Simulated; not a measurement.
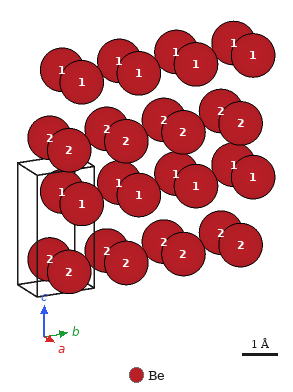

A crystal of Be (built on the hcp type), before the relaxation. The picture is a spheres-only view of the cell of the calculation, repeated 2 × 4 × 2 with one cell outlined, seen slightly off an axis.

The calculation used an electronic-structure code, DFT r2SCAN, scalar-relativistic, plane waves, PAW.

Input
```yaml
crystal:
  lattice:
    - [2.279761816, 0.0, 0.0]
    - [-1.139880908, 1.9743316473, 0.0]
    - [0.0, 0.0, 3.527328954]
  atoms:
    - { symbol: Be, position: [0.3333333333, 0.6666666667, 0.75] }
    - { symbol: Be, position: [0.6666666667, 0.3333333333, 0.25] }
basis:
  ecutwfc: 600
  ecutrho_ratio: 5
kpoints:
  mp_grid: { grid: [20, 20, 12] }
hamiltonian:
  xc: r2scan
scf:
  occupations: { method: gaussian, width: 0.05 }
output:
  forces: true
  stress: true
  eigenvalues: true
relax:
  f_tol: 0.02
  max_steps: 40
  cell: { stress_tol: 0.2, fix: [volume] }
```

Where does the relaxation end?

Answer. The atoms keep their places relative to the cell (all moves are under 0.005 Å). The drawn cell changes at constant volume: a = b 2.280 → 2.269 Å (−0.5 %), c 3.527 → 3.560 Å (+0.9 %). Some distances before and after: Be1–Be1 2.280 → 2.269 Å, Be1–Be2 2.201 → 2.210 Å. The space group stays P6_3/mmc (No. 194). The energy falls by 2.3 meV per cell of the calculation in 1 accepted move (2 points after the start). All forces vanish by symmetry, so only the cell relaxes. Pressure: −0.23 GPa at the start and −0.41 GPa at the end. At 1 point the geometry stayed and the basis and grid were re-selected for the new cell (energy shift of less than 0.05 meV per cell of the calculation at most each time). The run took of the order of 20 core-seconds on a shared host.

Step by step:

```tsv
step	E − E(0), meV/atom	pressure, GPa	note
0	0.00	-0.23	
1	-1.15	-0.41	
2	-1.15	-0.41	same geometry, new basis
```

The structure at the end:

```xyz
2
Lattice="2.2692 0.0000 0.0000 -1.1346 1.9652 0.0000 0.0000 0.0000 3.5603" Properties=species:S:1:pos:R:3 pbc="T T T"
Be    0.0000    1.3101    2.6702
Be    1.1346    0.6551    0.8901
```

After the run, drawn alike:

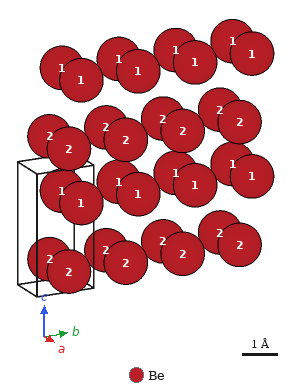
